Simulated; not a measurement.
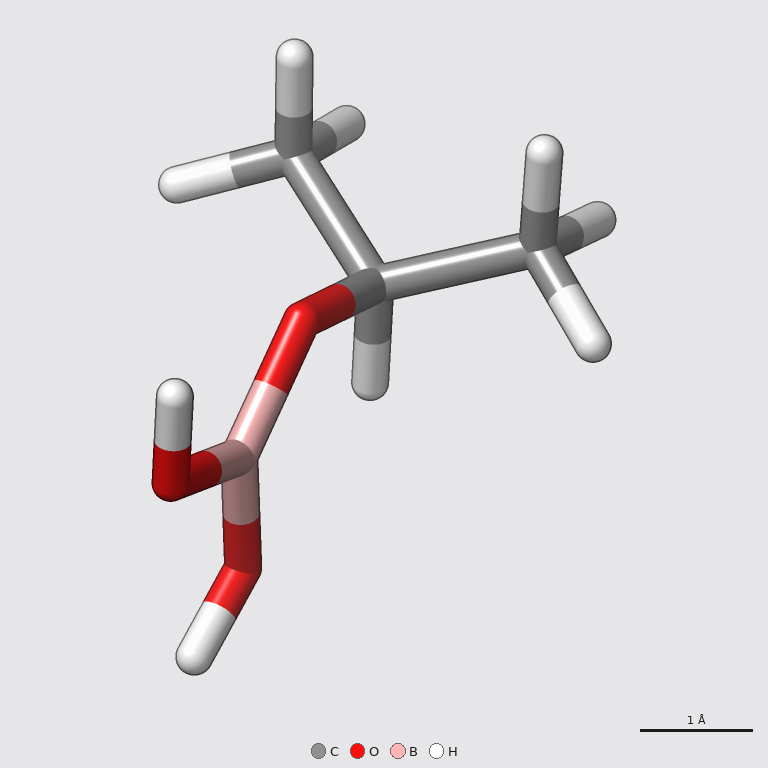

The structure as it stands in the input.

Input:

```yaml
crystal:
  periodic: [false, false, false]
  atoms:
    - {symbol: C, position_ang: [0.860270, 0.360683, 1.611695]}
    - {symbol: C, position_ang: [0.161724, -0.371197, 0.486250]}
    - {symbol: C, position_ang: [0.877136, -1.643693, 0.087385]}
    - {symbol: O, position_ang: [0.113578, 0.491851, -0.649445]}
    - {symbol: B, position_ang: [-1.055817, 0.909568, -1.200727]}
    - {symbol: O, position_ang: [-1.026455, 1.738879, -2.291094]}
    - {symbol: O, position_ang: [-2.263810, 0.520591, -0.691800]}
    - {symbol: H, position_ang: [0.918616, -0.270376, 2.501449]}
    - {symbol: H, position_ang: [1.875827, 0.633915, 1.314326]}
    - {symbol: H, position_ang: [0.320261, 1.272811, 1.872724]}
    - {symbol: H, position_ang: [-0.862382, -0.610208, 0.789327]}
    - {symbol: H, position_ang: [0.935891, -2.331970, 0.933624]}
    - {symbol: H, position_ang: [1.893136, -1.419297, -0.247017]}
    - {symbol: H, position_ang: [0.349105, -2.144491, -0.726307]}
    - {symbol: H, position_ang: [-0.127275, 1.942705, -2.557173]}
    - {symbol: H, position_ang: [-2.992605, 0.897529, -1.189016]}
basis:
  gaussian: {orbitals: "6-31G*"}
magnetization: {spin_polarized: true, initial_magnetization: 0}
hamiltonian: {xc: {name: revPBE}, dispersion: d3bj}
md: {timestep: 1 fs, n_steps: 50, ensemble: nve, temperature: 500, initial_velocities: maxwell_boltzmann, seed: 134}
```

Command:

```sh
dft run in.yaml --threads 4 --pin off --events-out ev --progress --plain --max-ram 11315MiB
```

Output (its end):

```
mean field -10075.31880261 eV, -370.2611366997 hartree, gradient 2.4e-5 eV, S^2 0.000000; 1 other end points of the search recorded, 0 dependent functions left out
the calculation of the forces begins
reference -10075.31883716 eV, -370.2611379693 hartree; 28, 28 occupied and 95, 95 virtual orbitals, 1451 factors
md step    50: t =    50.00 fs  T =   245.1 K  F+E_penalty+E_count = -10076.09553061 eV  E_kin = 0.443591 eV  conserved = -10075.65193983 eV  (32 SCF iters, 3 dispersion substeps)
Total energy: -10076.09556516 eV, -370.2896821966 hartree
Atom 0 at     0.890539     0.564258     1.397963 Å, force     0.165402    -0.759097     0.632301 eV/Å
Atom 1 at     0.168851    -0.412681     0.396849 Å, force    -1.419110    -0.065587     2.497578 eV/Å
Atom 2 at     0.844204    -1.824791     0.380950 Å, force     0.532750     0.247325    -0.787308 eV/Å
Atom 3 at     0.089251     0.306151    -0.808189 Å, force     1.646380    -0.252727    -1.051109 eV/Å
Atom 4 at    -1.045369     0.904346    -1.227783 Å, force    -0.549645     0.674302    -0.531407 eV/Å
Atom 5 at    -1.046895     2.057908    -2.047108 Å, force     0.098984    -0.681918     0.581488 eV/Å
Atom 6 at    -2.232045     0.358669    -0.820639 Å, force    -1.637417     0.640137    -0.499985 eV/Å
Atom 7 at     1.223003    -0.054857     2.291857 Å, force    -0.143802     0.838197    -0.579713 eV/Å
Atom 8 at     1.762686     1.070586     0.923214 Å, force    -0.088322    -0.530573     0.080447 eV/Å
Atom 9 at     0.233490     1.399273     1.744856 Å, force     0.008455    -0.531709    -0.131305 eV/Å
Atom 10 at    -0.891349    -0.558804     0.810015 Å, force     0.977038     0.071105    -0.486245 eV/Å
Atom 11 at     0.673181    -2.400234     1.319077 Å, force    -0.141723     0.565246    -0.115344 eV/Å
Atom 12 at     1.942258    -1.636192     0.318049 Å, force    -0.225613    -0.449848    -0.222371 eV/Å
Atom 13 at     0.518061    -2.517083    -0.451287 Å, force     0.185492     0.831652     0.392145 eV/Å
Atom 14 at    -0.159865     2.457241    -1.981079 Å, force     0.131947     0.011465    -0.202212 eV/Å
Atom 15 at    -2.949764     0.947006    -1.186649 Å, force     0.459184    -0.607970     0.423041 eV/Å
Dipole moment:     0.073274     0.126448     0.152811 e Å
```

The run converged.

Timing: the run behind this (16 atoms in its input) took 68 s (wall time) on 4 threads of Intel Xeon 6975P-C. The host was shared with other jobs. The program was a development build.
